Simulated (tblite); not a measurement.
**C$_{6}$H$_{14}$AlN: geometry relaxation**

- system: C$_{6}$H$_{14}$AlN, SMILES CC#CC[N+](C)(C)[AlH3-]
- method: GFN2-xTB geometry optimisation, gas phase (tblite 0.8.0)

It belongs to a series of runs on one base structure; here: H on C replaced by propynyl.

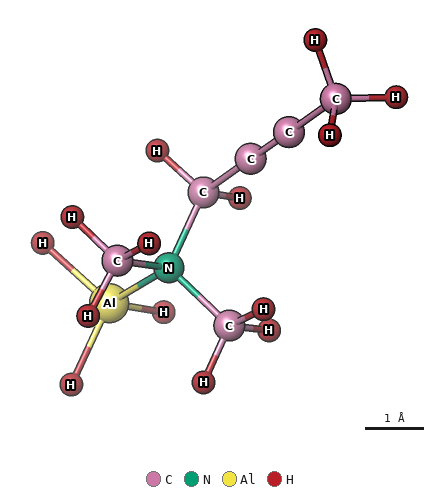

Figure 1. The starting structure (ball-and-stick view, seen at a tilt). Sticks mark near contacts.

## Summary

- outcome: converged
- total energy: −651.8540 eV
- hardware: 1 CPU thread, shared host
- peak memory: 0.18 GiB

## Input
```
{"job": {"kind": "relax", "xc": "GFN2-xTB", "basis": "xTB"}, "charge": 0, "multiplicity": 1}
C      3.789100    -0.931900     0.595900
C      2.520500    -0.227700     0.307000
C      1.498900     0.336300     0.090000
C      0.219400     1.046300    -0.203200
N     -0.981800     0.184700     0.027500
C     -0.973100    -0.990100    -0.880700
C     -1.075000    -0.253600     1.424800
Al    -2.555500     1.258600    -0.388500
H      4.380800    -0.343900     1.326000
H      3.556300    -1.931000     1.026300
H      4.353800    -1.047200    -0.345800
H      0.177300     1.936000     0.460700
H      0.255600     1.398300    -1.237800
H     -0.112900    -1.667000    -0.647200
H     -1.904800    -1.577700    -0.767800
H     -0.878500    -0.676600    -1.930300
H     -0.225500    -0.918100     1.703800
H     -1.066700     0.607900     2.122600
H     -2.013000    -0.828800     1.611400
H     -2.488300     1.739300    -1.906800
H     -2.612700     2.533000     0.574900
H     -3.874300     0.372500    -0.171800
```

The first line tells a small driver script what to run in tblite; the rest is the geometry in Å.

Launch command:
```bash
OMP_NUM_THREADS=1 python <driver script> task.json out
```

## Log
```
step      E/eV     max force
  0    -651.35716    2.479
  1    -651.39094    5.738
  2    -651.63951    1.116
  3    -651.71036    0.832
  4    -651.74930    0.679
  5    -651.77200    0.253
  6    -651.78570    0.314
  7    -651.79680    0.314
  8    -651.80473    0.242
  9    -651.81109    0.154
 10    -651.81682    0.184
 11    -651.82273    0.189
 12    -651.82871    0.185
 13    -651.83470    0.150
 14    -651.84004    0.134
 15    -651.84390    0.134
 16    -651.84611    0.124
 17    -651.84736    0.086
 18    -651.84840    0.070
 19    -651.84945    0.076
 20    -651.85029    0.071
 21    -651.85081    0.043
 22    -651.85112    0.037
 23    -651.85138    0.053
 24    -651.85163    0.056
 25    -651.85187    0.042
 26    -651.85207    0.031
 27    -651.85221    0.021
 28    -651.85229    0.019
 29    -651.85234    0.014
 30    -651.85239    0.020
 31    -651.85246    0.028
 32    -651.85256    0.035
 33    -651.85268    0.026
 34    -651.85280    0.029
 35    -651.85291    0.029
 36    -651.85302    0.034
 37    -651.85312    0.032
 38    -651.85319    0.017
 39    -651.85325    0.019
 40    -651.85332    0.024
 41    -651.85339    0.033
 42    -651.85347    0.026
 43    -651.85354    0.020
 44    -651.85361    0.020
 45    -651.85368    0.024
 46    -651.85374    0.021
 47    -651.85377    0.018
 48    -651.85381    0.017
 49    -651.85386    0.021
 50    -651.85392    0.027
 51    -651.85396    0.016
 52    -651.85397    0.007
```

## Trajectory as extended XYZ (Å, eV, eV/Å), 10 of the 53 frames kept, from step=0 to step=52
```
22
Properties=species:S:1:pos:R:3:forces:R:3 step=0 energy=-651.35716
C     3.7891   -0.9319    0.5959   -0.6390   0.2260  -0.0020
C     2.5205   -0.2277    0.3070    2.0550  -1.1680   0.5180
C     1.4989    0.3363    0.0900   -2.1410   1.1410  -0.5090
C     0.2194    1.0463   -0.2032    0.8060  -0.8270   0.8330
N    -0.9818    0.1847    0.0275    0.7730  -0.4610  -0.2170
C    -0.9731   -0.9901   -0.8807    0.4610  -0.2650   0.4080
C    -1.0750   -0.2536    1.4248    0.1930  -0.4040   0.4710
Al   -2.5555    1.2586   -0.3885   -2.0130   1.2680  -0.4690
H     4.3808   -0.3439    1.3260   -0.3300  -0.3670  -0.4570
H     3.5563   -1.9310    1.0263    0.2210   0.6520  -0.3030
H     4.3538   -1.0472   -0.3458   -0.2110   0.0120   0.5060
H     0.1773    1.9360    0.4607   -0.2540  -0.3950  -0.2560
H     0.2556    1.3983   -1.2378   -0.2930  -0.0990  -0.0150
H    -0.1129   -1.6670   -0.6472   -0.4700   0.4590  -0.0890
H    -1.9048   -1.5777   -0.7678    0.3390   0.4980   0.0090
H    -0.8785   -0.6766   -1.9303   -0.1480   0.0980   0.3770
H    -0.2255   -0.9181    1.7038   -0.3130   0.3400  -0.2200
H    -1.0667    0.6079    2.1226   -0.0840  -0.2860  -0.5460
H    -2.0130   -0.8288    1.6114    0.4950   0.5210  -0.3800
H    -2.4883    1.7393   -1.9068    0.5070  -0.3090   0.1080
H    -2.6127    2.5330    0.5749    0.5080  -0.3340   0.1130
H    -3.8743    0.3725   -0.1718    0.5390  -0.2980   0.1220
22
Properties=species:S:1:pos:R:3:forces:R:3 step=6 energy=-651.78570
C     3.7638   -0.9202    0.5909    0.0730  -0.0570   0.0370
C     2.5229   -0.2366    0.3177   -0.1730   0.0650  -0.0370
C     1.4928    0.3353    0.0877    0.0220  -0.1020   0.0360
C     0.2328    1.0048   -0.1816   -0.0940   0.0590   0.0300
N    -0.9651    0.1787    0.0272   -0.0730  -0.0420  -0.0370
C    -0.9514   -0.9808   -0.8575   -0.0200  -0.0460  -0.0400
C    -1.0548   -0.2610    1.4135   -0.0610  -0.0070   0.0990
Al   -2.7044    1.3560   -0.4262    0.2630  -0.1610   0.0570
H     4.3602   -0.3563    1.3038    0.0140   0.0860   0.0590
H     3.5633   -1.9032    1.0118   -0.0450  -0.0720   0.0280
H     4.3411   -1.0461   -0.3214    0.0090   0.0160  -0.1060
H     0.1447    1.8909    0.4533   -0.0570   0.0440   0.1380
H     0.2209    1.3638   -1.2128   -0.0540  -0.0370  -0.1830
H    -0.1131   -1.6576   -0.6445   -0.0520   0.1260   0.0240
H    -1.8875   -1.5288   -0.7512   -0.0450   0.0330   0.0950
H    -0.8884   -0.6537   -1.8941    0.0360   0.1060  -0.0210
H    -0.2189   -0.9137    1.6984   -0.0480   0.0840  -0.0880
H    -1.0709    0.6053    2.0742    0.0410   0.0760  -0.0480
H    -1.9939   -0.7957    1.5651    0.0040  -0.0120  -0.1070
H    -2.4230    1.7083   -1.9192    0.1350  -0.0310  -0.1140
H    -2.5489    2.5133    0.6073    0.1280   0.0400   0.1250
H    -3.8326    0.3165   -0.1514   -0.0030  -0.1690   0.0550
22
Properties=species:S:1:pos:R:3:forces:R:3 step=12 energy=-651.82871
C     3.7522   -0.9174    0.5903    0.0150  -0.0230   0.0080
C     2.5046   -0.2409    0.3174    0.0440  -0.0430   0.0200
C     1.4693    0.3203    0.0929   -0.1020   0.1330  -0.0520
C     0.2184    1.0083   -0.1827   -0.0650  -0.0040   0.0150
N    -0.9742    0.1837    0.0246   -0.1370   0.1110  -0.0560
C    -0.9650   -0.9679   -0.8596    0.0230   0.0120   0.0180
C    -1.0682   -0.2492    1.4067    0.0160   0.0010  -0.0020
Al   -2.6523    1.3239   -0.4148   -0.0320   0.0460  -0.0200
H     4.3463   -0.3466    1.3006   -0.0070   0.0650   0.0440
H     3.5596   -1.9021    1.0108   -0.0380  -0.0630   0.0310
H     4.3271   -1.0378   -0.3251    0.0020   0.0140  -0.0850
H     0.1184    1.8844    0.4720    0.0490   0.0020  -0.1000
H     0.1948    1.3465   -1.2267    0.0460   0.0620   0.0710
H    -0.1210   -1.6248   -0.6371    0.0490  -0.0900  -0.0220
H    -1.8996   -1.5131   -0.7306   -0.0170   0.0050  -0.0710
H    -0.8892   -0.6231   -1.8899   -0.0810  -0.0230  -0.0390
H    -0.2263   -0.8913    1.6746    0.0540  -0.0650   0.0700
H    -1.0697    0.6270    2.0535   -0.0880   0.0020   0.0370
H    -2.0023   -0.7948    1.5372   -0.0270   0.0450   0.0570
H    -2.3568    1.6787   -1.9335    0.0600  -0.0770   0.1350
H    -2.4830    2.4960    0.6413    0.0750  -0.1370  -0.0570
H    -3.7935    0.2595   -0.1310    0.1630   0.0280  -0.0020
22
Properties=species:S:1:pos:R:3:forces:R:3 step=17 energy=-651.84736
C     3.7421   -0.9164    0.5892   -0.0360   0.0170  -0.0080
C     2.4882   -0.2446    0.3181   -0.0020  -0.0050   0.0040
C     1.4574    0.3263    0.0903    0.0240   0.0150  -0.0040
C     0.2054    1.0116   -0.1839    0.0550   0.0300  -0.0140
N    -0.9868    0.1897    0.0221    0.0800  -0.0270   0.0170
C    -0.9715   -0.9618   -0.8623   -0.0070  -0.0130  -0.0110
C    -1.0753   -0.2430    1.4057   -0.0030  -0.0040   0.0060
Al   -2.6297    1.3137   -0.4113    0.0060  -0.0030   0.0040
H     4.3306   -0.3351    1.3000   -0.0320  -0.0150  -0.0250
H     3.5536   -1.9041    1.0123    0.0000   0.0330  -0.0180
H     4.3129   -1.0294   -0.3334   -0.0310   0.0040   0.0310
H     0.1150    1.8922    0.4618   -0.0050   0.0270   0.0040
H     0.1917    1.3583   -1.2235   -0.0030   0.0170  -0.0110
H    -0.1246   -1.6186   -0.6416   -0.0110  -0.0330  -0.0480
H    -1.9068   -1.5067   -0.7398   -0.0110  -0.0260  -0.0110
H    -0.9092   -0.6172   -1.8943   -0.0100  -0.0100  -0.0050
H    -0.2300   -0.8841    1.6738   -0.0190   0.0020   0.0570
H    -1.0903    0.6340    2.0524   -0.0110  -0.0050   0.0110
H    -2.0107   -0.7844    1.5413   -0.0150  -0.0150   0.0250
H    -2.3077    1.6458   -1.9103    0.0300   0.0090  -0.0580
H    -2.4305    2.4556    0.6456    0.0290   0.0420   0.0430
H    -3.7341    0.2376   -0.1215   -0.0280  -0.0400   0.0090
22
Properties=species:S:1:pos:R:3:forces:R:3 step=23 energy=-651.85138
C     3.7340   -0.9147    0.5883    0.0110  -0.0060   0.0020
C     2.4821   -0.2449    0.3186   -0.0140   0.0160  -0.0070
C     1.4604    0.3391    0.0864    0.0220  -0.0040   0.0040
C     0.2079    1.0177   -0.1857   -0.0230  -0.0020  -0.0030
N    -0.9786    0.1855    0.0238    0.0130  -0.0480   0.0180
C    -0.9721   -0.9646   -0.8651    0.0040  -0.0160  -0.0110
C    -1.0762   -0.2436    1.4093    0.0030  -0.0070   0.0170
Al   -2.6194    1.3106   -0.4095    0.0080   0.0010  -0.0010
H     4.3205   -0.3320    1.2976    0.0040   0.0030   0.0080
H     3.5493   -1.9018    1.0107   -0.0120  -0.0070   0.0040
H     4.3033   -1.0265   -0.3336    0.0020  -0.0020  -0.0090
H     0.1134    1.8994    0.4582   -0.0200   0.0080   0.0170
H     0.1903    1.3661   -1.2246   -0.0190  -0.0030  -0.0190
H    -0.1282   -1.6304   -0.6590   -0.0030   0.0030  -0.0110
H    -1.9089   -1.5092   -0.7435    0.0080   0.0110   0.0200
H    -0.9174   -0.6177   -1.8970    0.0020   0.0130   0.0030
H    -0.2355   -0.8838    1.6943   -0.0060   0.0090   0.0080
H    -1.0989    0.6348    2.0543    0.0030   0.0090  -0.0110
H    -2.0133   -0.7841    1.5457    0.0100  -0.0020  -0.0240
H    -2.2883    1.6399   -1.9159   -0.0030   0.0030   0.0200
H    -2.4101    2.4547    0.6553    0.0000  -0.0090  -0.0170
H    -3.7249    0.2252   -0.1178    0.0110   0.0260  -0.0080
22
Properties=species:S:1:pos:R:3:forces:R:3 step=29 energy=-651.85234
C     3.7321   -0.9144    0.5882    0.0020   0.0010   0.0000
C     2.4815   -0.2419    0.3175    0.0020   0.0080  -0.0010
C     1.4625    0.3462    0.0846   -0.0020   0.0050  -0.0020
C     0.2061    1.0186   -0.1860   -0.0090  -0.0050   0.0020
N    -0.9736    0.1787    0.0261   -0.0130   0.0030  -0.0020
C    -0.9704   -0.9681   -0.8663    0.0020   0.0010   0.0050
C    -1.0748   -0.2456    1.4122    0.0010  -0.0030  -0.0040
Al   -2.6126    1.3097   -0.4089    0.0070   0.0020   0.0000
H     4.3187   -0.3325    1.2981    0.0060  -0.0030   0.0020
H     3.5444   -1.9012    1.0105   -0.0080   0.0000   0.0000
H     4.3008   -1.0268   -0.3342    0.0050  -0.0040   0.0000
H     0.1049    1.8996    0.4592   -0.0040  -0.0030  -0.0050
H     0.1819    1.3654   -1.2261   -0.0040   0.0000   0.0050
H    -0.1271   -1.6368   -0.6689    0.0030   0.0050   0.0010
H    -1.9084   -1.5090   -0.7388    0.0090  -0.0070  -0.0060
H    -0.9199   -0.6139   -1.8962   -0.0090  -0.0070   0.0050
H    -0.2357   -0.8833    1.7063    0.0040   0.0030  -0.0040
H    -1.1011    0.6376    2.0510   -0.0090  -0.0100  -0.0020
H    -2.0125   -0.7865    1.5415    0.0080  -0.0020   0.0100
H    -2.2832    1.6401   -1.9126    0.0070   0.0050  -0.0060
H    -2.4037    2.4531    0.6531    0.0070   0.0070   0.0020
H    -3.7203    0.2304   -0.1193   -0.0060   0.0030  -0.0010
22
Properties=species:S:1:pos:R:3:forces:R:3 step=35 energy=-651.85291
C     3.7311   -0.9124    0.5874   -0.0110   0.0040  -0.0010
C     2.4840   -0.2321    0.3151    0.0060  -0.0040  -0.0010
C     1.4622    0.3518    0.0827   -0.0150   0.0000   0.0020
C     0.2008    1.0174   -0.1858    0.0120   0.0040  -0.0010
N    -0.9756    0.1732    0.0277   -0.0040   0.0170  -0.0070
C    -0.9692   -0.9722   -0.8654   -0.0050   0.0000  -0.0040
C    -1.0741   -0.2495    1.4137   -0.0060   0.0030   0.0040
Al   -2.6059    1.3132   -0.4098   -0.0130   0.0110  -0.0030
H     4.3222   -0.3372    1.2995   -0.0090   0.0010  -0.0050
H     3.5331   -1.8980    1.0089   -0.0020   0.0060  -0.0020
H     4.3024   -1.0307   -0.3330   -0.0110   0.0050   0.0030
H     0.0941    1.8987    0.4583    0.0090  -0.0060   0.0020
H     0.1717    1.3649   -1.2256    0.0070  -0.0040   0.0010
H    -0.1208   -1.6351   -0.6727    0.0080  -0.0030  -0.0020
H    -1.9029   -1.5191   -0.7377   -0.0070  -0.0200   0.0180
H    -0.9281   -0.6159   -1.8944    0.0110   0.0000  -0.0150
H    -0.2302   -0.8798    1.7089    0.0080  -0.0020   0.0040
H    -1.1096    0.6347    2.0496    0.0110   0.0110   0.0140
H    -2.0080   -0.7947    1.5469   -0.0060  -0.0280  -0.0050
H    -2.2735    1.6449   -1.9139    0.0050  -0.0010   0.0050
H    -2.3931    2.4575    0.6523    0.0060  -0.0030  -0.0030
H    -3.7211    0.2399   -0.1217    0.0060   0.0080  -0.0030
22
Properties=species:S:1:pos:R:3:forces:R:3 step=40 energy=-651.85332
C     3.7283   -0.9104    0.5868    0.0000  -0.0020  -0.0010
C     2.4845   -0.2258    0.3129   -0.0180  -0.0040   0.0020
C     1.4596    0.3536    0.0825    0.0040  -0.0110   0.0020
C     0.1978    1.0170   -0.1859   -0.0110  -0.0030  -0.0010
N    -0.9786    0.1718    0.0278    0.0100  -0.0200   0.0090
C    -0.9695   -0.9749   -0.8652    0.0060  -0.0020   0.0030
C    -1.0746   -0.2517    1.4149    0.0070  -0.0040  -0.0020
Al   -2.6041    1.3187   -0.4113    0.0090  -0.0020   0.0010
H     4.3216   -0.3390    1.2997   -0.0090   0.0090   0.0010
H     3.5245   -1.8948    1.0076    0.0000  -0.0030   0.0020
H     4.3003   -1.0316   -0.3324   -0.0060   0.0050  -0.0070
H     0.0904    1.8973    0.4587    0.0050   0.0070   0.0030
H     0.1679    1.3637   -1.2256    0.0060   0.0030  -0.0040
H    -0.1155   -1.6326   -0.6755   -0.0020   0.0090   0.0020
H    -1.8985   -1.5302   -0.7324    0.0130   0.0100   0.0030
H    -0.9314   -0.6189   -1.8952   -0.0090  -0.0070   0.0110
H    -0.2257   -0.8761    1.7102   -0.0020   0.0060  -0.0070
H    -1.1131    0.6329    2.0515   -0.0090  -0.0130  -0.0060
H    -2.0037   -0.8066    1.5487    0.0130   0.0080  -0.0080
H    -2.2654    1.6481   -1.9140   -0.0010   0.0030  -0.0030
H    -2.3844    2.4603    0.6513   -0.0010   0.0060   0.0010
H    -3.7209    0.2487   -0.1241   -0.0060   0.0050  -0.0020
22
Properties=species:S:1:pos:R:3:forces:R:3 step=46 energy=-651.85374
C     3.7228   -0.9086    0.5858    0.0010  -0.0050   0.0030
C     2.4796   -0.2243    0.3124    0.0030  -0.0130   0.0030
C     1.4544    0.3537    0.0822    0.0030   0.0110  -0.0030
C     0.1935    1.0166   -0.1859    0.0060   0.0050   0.0000
N    -0.9793    0.1678    0.0290   -0.0090   0.0170  -0.0080
C    -0.9666   -0.9791   -0.8630   -0.0020   0.0020   0.0030
C    -1.0721   -0.2563    1.4156   -0.0030   0.0010  -0.0040
Al   -2.5973    1.3242   -0.4125   -0.0030   0.0030  -0.0010
H     4.3150   -0.3363    1.2990    0.0000   0.0010  -0.0020
H     3.5162   -1.8924    1.0068    0.0170  -0.0080   0.0020
H     4.2934   -1.0295   -0.3343    0.0010   0.0000   0.0020
H     0.0875    1.8972    0.4590   -0.0090   0.0000  -0.0020
H     0.1651    1.3631   -1.2259   -0.0090   0.0020  -0.0010
H    -0.1060   -1.6287   -0.6779    0.0050  -0.0020  -0.0020
H    -1.8897   -1.5408   -0.7225   -0.0030  -0.0080   0.0030
H    -0.9403   -0.6246   -1.8936    0.0000   0.0020  -0.0010
H    -0.2168   -0.8715    1.7108    0.0030   0.0000   0.0030
H    -1.1221    0.6272    2.0523   -0.0010   0.0000   0.0000
H    -1.9952   -0.8203    1.5468   -0.0010  -0.0080   0.0040
H    -2.2557    1.6532   -1.9151    0.0010   0.0000   0.0010
H    -2.3738    2.4662    0.6502    0.0000  -0.0010  -0.0010
H    -3.7228    0.2626   -0.1283    0.0010   0.0020   0.0000
22
Properties=species:S:1:pos:R:3:forces:R:3 step=52 energy=-651.85397
C     3.7204   -0.9102    0.5864    0.0010   0.0020  -0.0020
C     2.4748   -0.2293    0.3137   -0.0020   0.0000   0.0000
C     1.4544    0.3568    0.0811   -0.0040  -0.0050   0.0020
C     0.1919    1.0177   -0.1865   -0.0020  -0.0010   0.0000
N    -0.9806    0.1676    0.0289    0.0010  -0.0030   0.0020
C    -0.9659   -0.9805   -0.8617    0.0000   0.0000  -0.0020
C    -1.0715   -0.2582    1.4152    0.0000   0.0010   0.0020
Al   -2.5955    1.3284   -0.4135    0.0000   0.0000  -0.0010
H     4.3111   -0.3343    1.2978    0.0010  -0.0020   0.0020
H     3.5211   -1.8953    1.0078    0.0030   0.0020   0.0010
H     4.2905   -1.0282   -0.3345    0.0020  -0.0020  -0.0010
H     0.0829    1.8982    0.4581    0.0010   0.0000   0.0000
H     0.1607    1.3643   -1.2264    0.0010  -0.0010   0.0010
H    -0.1005   -1.6249   -0.6790    0.0000   0.0020  -0.0040
H    -1.8848   -1.5481   -0.7160    0.0010   0.0000  -0.0020
H    -0.9456   -0.6273   -1.8928   -0.0020   0.0000  -0.0020
H    -0.2119   -0.8678    1.7099    0.0010   0.0040   0.0030
H    -1.1278    0.6242    2.0529   -0.0010   0.0020   0.0010
H    -1.9901   -0.8298    1.5464    0.0000   0.0010   0.0000
H    -2.2510    1.6562   -1.9158    0.0000   0.0010   0.0000
H    -2.3692    2.4694    0.6494   -0.0010   0.0010   0.0000
H    -3.7241    0.2706   -0.1304    0.0000  -0.0010   0.0010
```

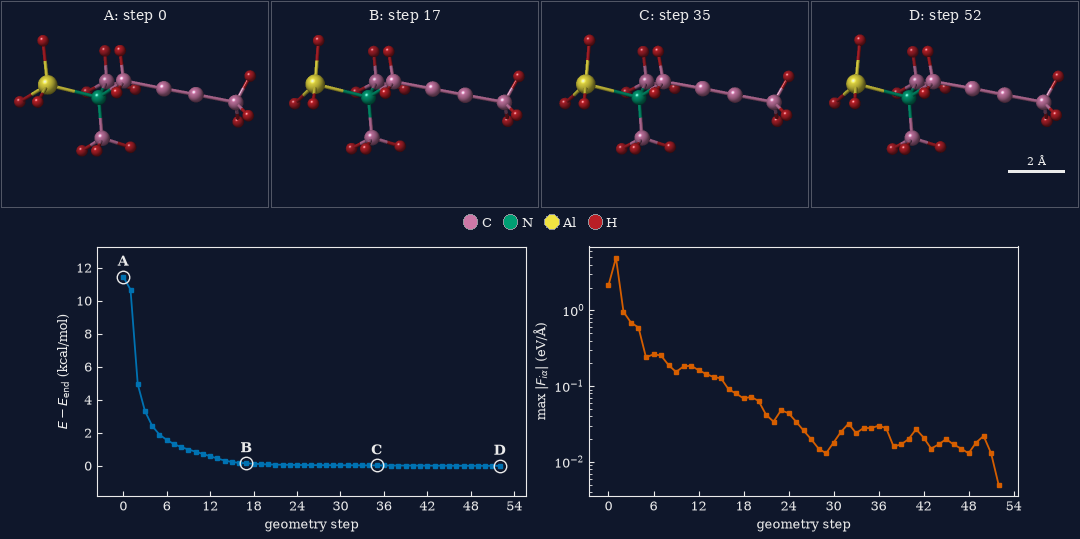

Figure 2. Frames of the relaxation (ball-and-stick view, seen at a tilt) above the curves, on which the letters mark them (steps are counted from 0).

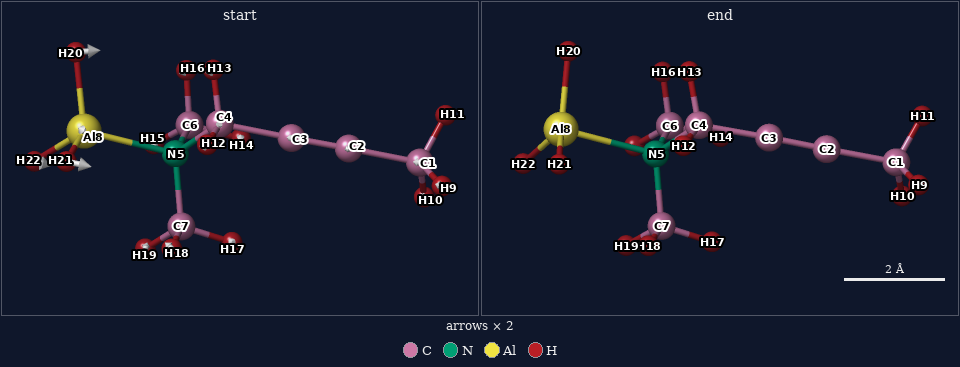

Figure 3. Before (left) and after (right) the relaxation, at one scale (ball-and-stick view, seen at a tilt). The white arrows give the displacements, magnified 2 times. The energy falls by 11.5 kcal/mol in 52 geometry steps. The largest force component goes from 2.1 to 0.005 eV/Å. The atom that moves furthest after the best rigid fit is H21 (0.26 Å). By element the largest moves are H 0.26 Å, Al 0.08 Å, C 0.07 Å, N 0.02 Å. Among the contacts that change: N5–Al8 1.950 → 2.037 Å, C3–C4 1.492 → 1.450 Å, C1–C2 1.479 → 1.446 Å, C4–N5 1.496 → 1.464 Å. Among the angles that change: N5–Al8–H22 109.3° → 98.4°, N5–Al8–H20 109.6° → 98.8°, H20–Al8–H22 109.3° → 117.9°. (Atoms are counted from 1 in the order of the input.)

A run of the GFN2-xTB geometry optimisation behind this (22 atoms in its input) took 0.34 s of wall time on one thread of Arm Neoverse V2. The machine was shared, so the time is rough.
